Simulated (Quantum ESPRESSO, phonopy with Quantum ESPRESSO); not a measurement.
# TlOs (Pm-3m): linear response and finite displacements, part 3 of 4

Wanted: force constants of TlOs (Pm-3m) by two methods.

Quantum ESPRESSO 7.5; DFT LDA, scalar-relativistic, plane waves, JTH PAW pseudopotentials.

So far. Step 6 (Linear response on the mesh): The acoustic modes at Γ come out as far as 0.2 cm⁻¹ from zero, where they should vanish, a small numerical error. Step 8 (Interpolated phonon bands): The path dips to 34i cm⁻¹. The relaxed cell has a = 3.240 Å (conventional setting).

The structure was built from a prototype and need not be the compound's stable phase.

## Step 9: Density of states

Sums over the zone need many more wavevectors than were solved, so the interpolation is sampled on a dense mesh.

matdyn.in

```
 &input
    asr='simple',
    flfrc='x.fc',
    dos=.true.,
    fldos='x.dos',
    nk1=14,
    nk2=14,
    nk3=14,
    deltaE=0.3,
 /
```

Started as:

```
$ matdyn.x -in matdyn.in > matdyn.out
```

The log of the run:

```text
[banner, memory and clock lines left out]
Program MATDYN v.7.5

 mass for atomic type   1 not given; uses mass from file x.fc
 mass for atomic type   2 not given; uses mass from file x.fc
     Message from routine matdyn:
     Z* not found in file x.fc, TO-LO splitting at q=0 will be absent!

Note: The following floating-point exceptions are signalling: IEEE_UNDERFLOW_FLAG
```

Elapsed: 4.2 s, on 1 thread of Arm Neoverse V2, shared host.

Read from the output:

- share of modes beyond 3i cm⁻¹ on the dense interpolated mesh: 0.1185

The phonon density of states has structure finer than the step of the table below, so its rows give means over 10 cm⁻¹, whole bins alone (the curve runs from -33.3 to 175 cm⁻¹). Peaks (cm⁻¹: height): total -18.9: 0.0342, 51.9: 0.0353, 65.1: 0.0494, 123.9: 0.0497, 156.3: 0.100; Os -14.1: 0.0241, 51.9: 0.0292, 65.1: 0.0435, 90.3: 0.0216, 156.3: 0.0272; Tl -18.9: 0.0103, 123.9: 0.0419, 156.3: 0.0732.

Tetrahedra. Table of phonon density of states by wavenumber; means over each step; values in 1/cm⁻¹/cell:

| wavenumber (cm⁻¹) | total | Os | Tl |
| --- | --- | --- | --- |
| -20 | 0.0291 | 0.0206 | 0.00847 |
| -10 | 0.0266 | 0.0190 | 0.00756 |
| 0 | 0.0179 | 0.0129 | 0.00491 |
| 10 | 0.0179 | 0.0128 | 0.00512 |
| 20 | 0.0215 | 0.0155 | 0.00595 |
| 30 | 0.0254 | 0.0191 | 0.00622 |
| 40 | 0.0260 | 0.0203 | 0.00576 |
| 50 | 0.0326 | 0.0267 | 0.00590 |
| 60 | 0.0276 | 0.0239 | 0.00373 |
| 70 | 0.0307 | 0.0262 | 0.00441 |
| 80 | 0.0151 | 0.0119 | 0.00321 |
| 90 | 0.0176 | 0.0150 | 0.00264 |
| 100 | 0.00746 | 9.0e-4 | 0.00655 |
| 110 | 0.0260 | 0.00189 | 0.0241 |
| 120 | 0.0357 | 0.00528 | 0.0304 |
| 130 | 0.0388 | 0.00752 | 0.0313 |
| 140 | 0.0348 | 0.00908 | 0.0257 |
| 150 | 0.0436 | 0.0116 | 0.0320 |
| 160 | 0.0853 | 0.0222 | 0.0631 |
| 170 | 0.0288 | 0.00869 | 0.0202 |

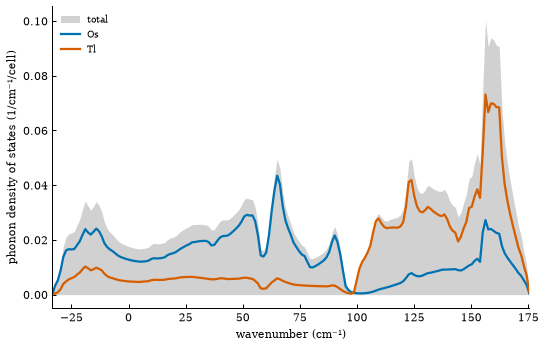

Phonon density of states against wavenumber.

## Step 10: Modes with the sum rule

A rigid shift of the crystal must cost nothing, but grids and finite bases break this; the acoustic sum rule is imposed before the matrix is diagonalised again.

dynmat.in

```
 &input
    fildyn='x.dyn1',
    asr='simple',
    fileig='dynmat.eig',
 /
```

Started as:

```
$ dynmat.x -in dynmat.in > dynmat.out
```

The log of the run:

```text
[banner, memory and clock lines left out]
Program DYNMAT v.7.5

     Reading Dynamical Matrix from file x.dyn1
     ...Force constants read
     ...epsilon and Z* not read (not found on file)
     A direction for q was not specified:TO-LO splitting will be absent

     Polarizability (A^3 units)
     multiply by 1.000000 for Clausius-Mossotti correction
         0.000000    0.000000    0.000000
         0.000000    0.000000    0.000000
         0.000000    0.000000    0.000000

     IR activities are in (D/A)^2/amu units

# mode   [cm-1]    [THz]      IR
    1     -0.00   -0.0000    0.0000
    2     -0.00   -0.0000    0.0000
    3     -0.00   -0.0000    0.0000
    4    154.82    4.6414    0.0000
    5    154.82    4.6414    0.0000
    6    154.82    4.6414    0.0000
```

It took 0.47 s on 1 thread.

Unit eigenvectors of the mass-weighted matrix after the sum rule; no LO-TO term. Modes at Γ, with each element's share of the kinetic energy:

| mode | frequency (cm⁻¹) | symmetry | Os % | Tl % |
| --- | --- | --- | --- | --- |
| 1 | 0.0 | acoustic | 48 | 52 |
| 2 | 0.0 | acoustic | 48 | 52 |
| 3 | 0.0 | acoustic | 48 | 52 |
| 4 | 154.8 | T1u | 52 | 48 |
| 5 | 154.8 | T1u | 52 | 48 |
| 6 | 154.8 | T1u | 52 | 48 |

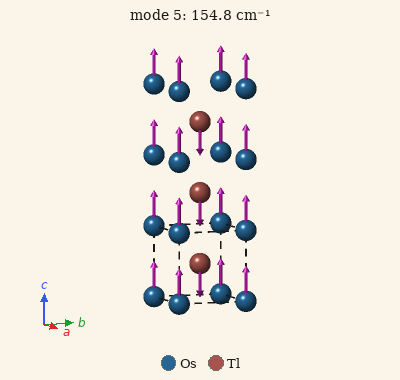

Displacement patterns of mode 5 at Γ; arrows are exaggerated. 1×1×3 cells are drawn. Some periodic images of atoms are drawn too.

The rule moves no optical mode by more than 0.1 cm⁻¹.

## Step 11: Sum rules set otherwise (asr no)

Without the rule the raw error of the acoustic modes shows.

dynmat.in

```
 &input
    fildyn='x.dyn1',
    asr='no',
    fileig='dynmat.eig',
 /
```

Started as:

```
$ dynmat.x -in dynmat.in > dynmat.out
```

The log of the run:

```text
[banner, memory and clock lines left out]
Program DYNMAT v.7.5

     Reading Dynamical Matrix from file x.dyn1
     ...Force constants read
     ...epsilon and Z* not read (not found on file)
     A direction for q was not specified:TO-LO splitting will be absent

     Polarizability (A^3 units)
     multiply by 1.000000 for Clausius-Mossotti correction
         0.000000    0.000000    0.000000
         0.000000    0.000000    0.000000
         0.000000    0.000000    0.000000

     IR activities are in (D/A)^2/amu units

# mode   [cm-1]    [THz]      IR
    1     -0.24   -0.0071    0.0000
    2     -0.24   -0.0071    0.0000
    3     -0.24   -0.0071    0.0000
    4    154.82    4.6414    0.0000
    5    154.82    4.6414    0.0000
    6    154.82    4.6414    0.0000
```

The job ended after 0.47 s (1 thread).

Zone-centre frequencies as printed; negative means imaginary. Modes:

| mode | frequency (cm⁻¹) |
| --- | --- |
| 1 | -0.24 |
| 2 | -0.24 |
| 3 | -0.24 |
| 4 | 154.8 |
| 5 | 154.8 |
| 6 | 154.8 |

Against the first rule no mode moves by more than 0.3 cm⁻¹.

## Step 12: Sum rules set otherwise (asr crystal)

The rule can be imposed in more than one way; the choices should agree where the raw error is small.

dynmat.in

```
 &input
    fildyn='x.dyn1',
    asr='crystal',
    fileig='dynmat.eig',
 /
```

Started as:

```
$ dynmat.x -in dynmat.in > dynmat.out
```

The log of the run:

```text
[banner, memory and clock lines left out]
Program DYNMAT v.7.5

     Reading Dynamical Matrix from file x.dyn1
     ...Force constants read
     ...epsilon and Z* not read (not found on file)
     Acoustic Sum Rule: || Z*(ASR) - Z*(orig)|| =    0.000000E+00
     Acoustic Sum Rule: ||dyn(ASR) - dyn(orig)||=    2.884272E-05
     A direction for q was not specified:TO-LO splitting will be absent

     Polarizability (A^3 units)
     multiply by 1.000000 for Clausius-Mossotti correction
         0.000000    0.000000    0.000000
         0.000000    0.000000    0.000000
         0.000000    0.000000    0.000000

     IR activities are in (D/A)^2/amu units

# mode   [cm-1]    [THz]      IR
    1     -0.00   -0.0000    0.0000
    2     -0.00   -0.0000    0.0000
    3      0.00    0.0000    0.0000
    4    154.82    4.6414    0.0000
    5    154.82    4.6414    0.0000
    6    154.82    4.6414    0.0000
```

It took 0.47 s on 1 thread.

Zone-centre frequencies as printed; negative means imaginary. Modes:

| mode | frequency (cm⁻¹) |
| --- | --- |
| 1 | 0 |
| 2 | 0 |
| 3 | 0 |
| 4 | 154.8 |
| 5 | 154.8 |
| 6 | 154.8 |

Against the first rule no mode moves by more than 0.1 cm⁻¹.

## Step 13: The dispersion under another sum rule (asr no)

The sum rule corrects the force constants themselves, so it can shift branches at any wavevector, low ones most.

matdyn.in

```
 &input
    asr='no',
    flfrc='x.fc',
    flfrq='x.freq',
    flvec='x.modes',
    q_in_band_form=.true.,
    q_in_cryst_coord=.true.,
 /
8
  0.0000000   0.0000000   0.0000000   8  ! GAMMA
  0.0000000   0.5000000   0.0000000   8  ! X
  0.5000000   0.5000000   0.0000000   8  ! M
  0.0000000   0.0000000   0.0000000   8  ! GAMMA
  0.5000000   0.5000000   0.5000000   8  ! R
  0.0000000   0.5000000   0.0000000   1  ! X
  0.5000000   0.5000000   0.5000000   8  ! R
  0.5000000   0.5000000   0.0000000   1  ! M
```

Started as:

```
$ matdyn.x -in matdyn.in > matdyn.out
```

The log of the run:

```text
[banner, memory and clock lines left out]
Program MATDYN v.7.5

 mass for atomic type   1 not given; uses mass from file x.fc
 mass for atomic type   2 not given; uses mass from file x.fc
     Message from routine matdyn:
     Z* not found in file x.fc, TO-LO splitting at q=0 will be absent!
     Message from routine matdyn:
     Z* not found in file x.fc, TO-LO splitting at q=0 will be absent!

Note: The following floating-point exceptions are signalling: IEEE_UNDERFLOW_FLAG
```

Elapsed: 0.47 s, on 1 thread.

Read from the output:

* lowest frequency on the path: -33.51 cm⁻¹

At the labelled points the branches move by no more than 0.3 cm⁻¹.

## Step 14: Displaced cells

Forces on all atoms of a supercell with one atom moved give a row of the force constants; symmetry keeps the number of cells small.

phonopy's generate_displacements, with the cell and distance of the script printed below, gave the displaced supercells; each was written as a pw.x input.

disp-001.in

```
 &control
    calculation='scf',
    prefix='x',
    outdir='./tmp',
    pseudo_dir='./pseudo',
    tprnfor=.true.,
 /
 &system
    ibrav=0,
    nat=16,
    ntyp=2,
    ecutwfc=40.0,
    ecutrho=200.0,
    occupations='smearing',
    smearing='mv',
    degauss=0.02,
 /
 &electrons
    conv_thr=1.0d-10,
    mixing_beta=0.7,
    electron_maxstep=100,
 /
ATOMIC_SPECIES
 Os    190.2300  Os.upf
 Tl    204.3800  Tl.upf
CELL_PARAMETERS angstrom
     6.480886862    0.000000000    0.000000000
     0.000000000    6.480886862    0.000000000
     0.000000000    0.000000000    6.480886862
ATOMIC_POSITIONS crystal
 Os     0.001542999   0.000000000   0.000000000
 Os     0.500000000   0.000000000   0.000000000
 Os     0.000000000   0.500000000   0.000000000
 Os     0.500000000   0.500000000   0.000000000
 Os     0.000000000   0.000000000   0.500000000
 Os     0.500000000   0.000000000   0.500000000
 Os     0.000000000   0.500000000   0.500000000
 Os     0.500000000   0.500000000   0.500000000
 Tl     0.250000000   0.250000000   0.250000000
 Tl     0.750000000   0.250000000   0.250000000
 Tl     0.250000000   0.750000000   0.250000000
 Tl     0.750000000   0.750000000   0.250000000
 Tl     0.250000000   0.250000000   0.750000000
 Tl     0.750000000   0.250000000   0.750000000
 Tl     0.250000000   0.750000000   0.750000000
 Tl     0.750000000   0.750000000   0.750000000
K_POINTS automatic
 5 5 5 0 0 0
```

Started as:

```
$ OMP_NUM_THREADS=1 pw.x -in disp-001.in > disp-001.out
```

The log of the run:

```text
[banners, grids, parts of the stress and lines that vanish by symmetry left out]
[banner, memory and clock lines left out]
Program PWSCF v.7.5

[...]
kinetic-energy cutoff     =      40.0000  Ry
     charge density cutoff     =     200.0000  Ry
     scf convergence threshold =      1.0E-10
[...]
Exchange-correlation= SLA PW NOGX NOGC
                           (   1   4   0   0   0   0   0)
[...]
8 Sym. Ops. (no inversion) found
[...]
number of k points=    18  Marzari-Vanderbilt smearing, width (Ry)=  0.0200
[...]
c_bands:  1 eigenvalues not converged
[...]
End of self-consistent calculation
[...]
the Fermi energy is    16.0377 ev
!    total energy              =  -11943.38297662 Ry
[...]
convergence has been achieved in  24 iterations
[...]
atom    1 type  1   force =    -0.00183460    0.00000000    0.00000000
     atom    2 type  1   force =     0.00037187    0.00000000    0.00000000
     atom    3 type  1   force =    -0.00062418    0.00000000    0.00000000
     atom    4 type  1   force =     0.00021403    0.00000000    0.00000000
     atom    5 type  1   force =    -0.00062418    0.00000000    0.00000000
     atom    6 type  1   force =     0.00021403    0.00000000    0.00000000
     atom    7 type  1   force =    -0.00017916    0.00000000    0.00000000
     atom    8 type  1   force =    -0.00091912    0.00000000    0.00000000
     atom    9 type  2   force =     0.00043098    0.00052467    0.00052467
     atom   10 type  2   force =     0.00041435   -0.00051214   -0.00051214
     atom   11 type  2   force =     0.00043098   -0.00052467    0.00052467
     atom   12 type  2   force =     0.00041435    0.00051214   -0.00051214
     atom   13 type  2   force =     0.00043098    0.00052467   -0.00052467
     atom   14 type  2   force =     0.00041435   -0.00051214    0.00051214
     atom   15 type  2   force =     0.00043098   -0.00052467   -0.00052467
     atom   16 type  2   force =     0.00041435    0.00051214    0.00051214
     Total force =     0.003314     Total SCF correction =     0.000017

     XML data file, charge density, pseudopotentials, collected wavefunctions
```

The job ended after 17 min (1 thread).

## Step 15: Forces on displaced supercells

disp-002.in, as its differences from disp-001.in of step 14:

```diff
@@ -30,3 +30,3 @@
 ATOMIC_POSITIONS crystal
- Os     0.001542999   0.000000000   0.000000000
+ Os     0.000000000   0.000000000   0.000000000
  Os     0.500000000   0.000000000   0.000000000
@@ -38,3 +38,3 @@
  Os     0.500000000   0.500000000   0.500000000
- Tl     0.250000000   0.250000000   0.250000000
+ Tl     0.251542999   0.250000000   0.250000000
  Tl     0.750000000   0.250000000   0.250000000
```

Started as:

```
$ OMP_NUM_THREADS=1 pw.x -in disp-002.in > disp-002.out
```

The log of the run:

```text
[banners, grids, parts of the stress and lines that vanish by symmetry left out]
[banner, memory and clock lines left out]
Program PWSCF v.7.5

[...]
kinetic-energy cutoff     =      40.0000  Ry
     charge density cutoff     =     200.0000  Ry
     scf convergence threshold =      1.0E-10
[...]
Exchange-correlation= SLA PW NOGX NOGC
                           (   1   4   0   0   0   0   0)
[...]
8 Sym. Ops. (no inversion) found ( 6 have fractional translation)
[...]
number of k points=    18  Marzari-Vanderbilt smearing, width (Ry)=  0.0200
[...]
End of self-consistent calculation
[...]
the Fermi energy is    16.0377 ev
!    total energy              =  -11943.38294934 Ry
[...]
convergence has been achieved in  17 iterations
[...]
atom    1 type  1   force =     0.00041864    0.00051068    0.00051068
     atom    2 type  1   force =     0.00042814   -0.00052655   -0.00052655
     atom    3 type  1   force =     0.00041864   -0.00051068    0.00051068
     atom    4 type  1   force =     0.00042814    0.00052655   -0.00052655
     atom    5 type  1   force =     0.00041864    0.00051068   -0.00051068
     atom    6 type  1   force =     0.00042814   -0.00052655    0.00052655
     atom    7 type  1   force =     0.00041864   -0.00051068   -0.00051068
     atom    8 type  1   force =     0.00042814    0.00052655    0.00052655
     atom    9 type  2   force =    -0.00471504    0.00000000    0.00000000
     atom   10 type  2   force =     0.00149939    0.00000000    0.00000000
     atom   11 type  2   force =    -0.00017430    0.00000000    0.00000000
     atom   12 type  2   force =     0.00003425    0.00000000    0.00000000
     atom   13 type  2   force =    -0.00017430    0.00000000    0.00000000
     atom   14 type  2   force =     0.00003425    0.00000000    0.00000000
     atom   15 type  2   force =    -0.00011214    0.00000000    0.00000000
     atom   16 type  2   force =     0.00022080    0.00000000    0.00000000
     Total force =     0.005508     Total SCF correction =     0.000031

     XML data file, charge density, pseudopotentials, collected wavefunctions
```

It took 14 min on 1 thread.

(Continued in part 4 of 4.)

[Host names and launcher messages were left out of these logs when they were recorded.]

[Logs are printed without paths, hosts, clocks, repeated set-up lines and the standing remarks that a program may print on its own settings, such as how far it seeks lower states.]

[Hosts, paths, dates, database ids (printed as entryN), source tags and the programs' standing remarks are cut or masked in the printed files.]
